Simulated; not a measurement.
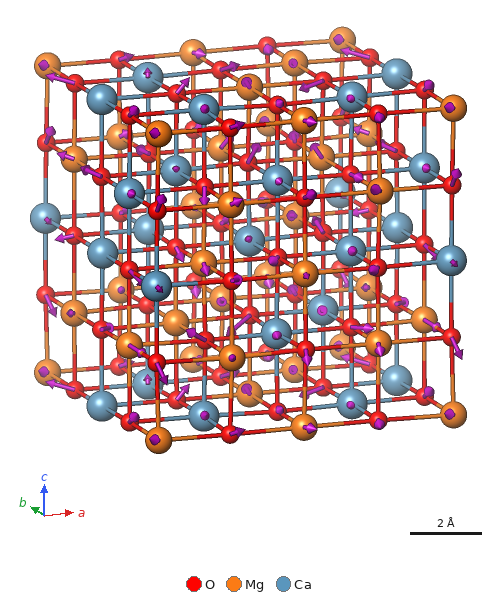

A relaxation of a crystal of O₃₂Mg₁₈Ca₁₄ (a generated structure, set up in P1). The starting structure is drawn; purple arrows show the displacements (the part carried along by the change of the cell is left out), 5 times their true length.

A ball-and-stick model of the cell of the calculation, seen slightly off an axis.

Level of theory: DFT, PBEsol, PAW, plane waves. (plane-wave cutoff 420 eV; k-point mesh 1 × 1 × 1; mesh shifted by (0.5, 0.5, 0.5); no spin polarisation; cell relaxed at fixed shape; force threshold 0.03 eV/Å; at most 80 steps)

Question: Describe the change and its energy.

Answer: The energy falls by 3.966 eV per cell of the calculation in 7 geometry steps. Largest force component: 1.8 eV/Å at the start, 0.0011 eV/Å at the end. The pressure goes from 4.52 to 0.03 GPa. The largest moves relative to the cell, 0.21 Å, are those of O atoms. By element the largest moves are O 0.21 Å, Mg 0.21 Å, Ca 0.08 Å. The drawn cell changes as follows: a = b = c 8.916 → 8.972 Å (+0.6 %); the volume changes by +1.9 %. Some distances before and after: Mg–O 2.231 → 2.604 Å, Mg–O 2.246 → 2.505 Å, Ca–O 2.202 → 2.442 Å, Ca–Mg 3.145 → 3.375 Å. Bond angles that change, for instance: Mg–O–Mg 88.1° → 95.2°, Ca–O–Ca 179.5° → 172.5°, Mg–O–Mg 87.4° → 93.8°. The space group stays P1 (No. 1). Cost: 11 s on 1 × NVIDIA GB300 Max-Q with 8 threads of Arm Neoverse-V2, peak memory 2 GiB.
